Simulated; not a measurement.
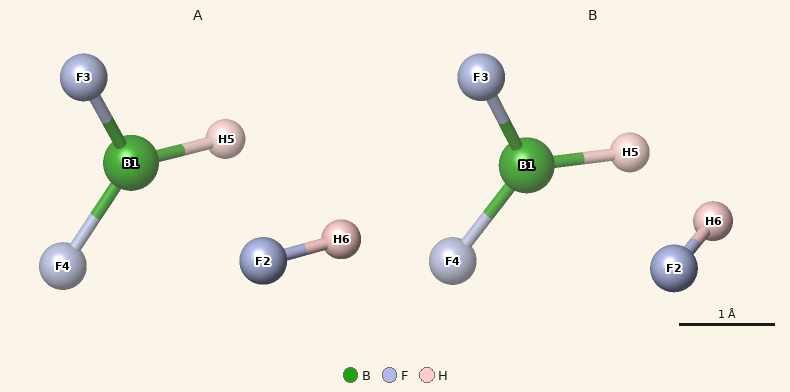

Two geometries of BH2F3, drawn at one scale. One is the start of a relaxation, the other its converged end. A ball-and-stick model, seen at a tilt.

Method: RKS BLYP-D4/def2-SVP. Settings: no spin polarisation; force threshold 0.03 eV/Å; at most 50 steps.

### Which geometry has the lower energy?

Structure A is the relaxed one. The run was meant to prepare an end point of a later path (reaction) calculation, from a guessed geometry; whether the relaxed structure still is that end point isn't judged here. The energy falls by 0.93 kcal/mol in 6 accepted moves (9 points after the start). Largest force component: 0.35 eV/Å at the start, 0.029 eV/Å at the end. The line search rejected the trial steps at points 1, 3, 7 of the run, counted from 0. The atom that moves furthest after the best rigid fit is H6 (0.36 Å). Largest moves by element: H 0.36 Å, F 0.21 Å, B 0.03 Å. Among the contacts that change: B1–H5 1.200 → 1.212 Å, F2–H6 0.934 → 0.940 Å, B1–F4 1.324 → 1.329 Å. The run took 7.2 s on 1 thread of Intel(R) Xeon(R) 6975P-C (Granite Rapids), with other jobs on the host, peak memory 0.13 GiB.
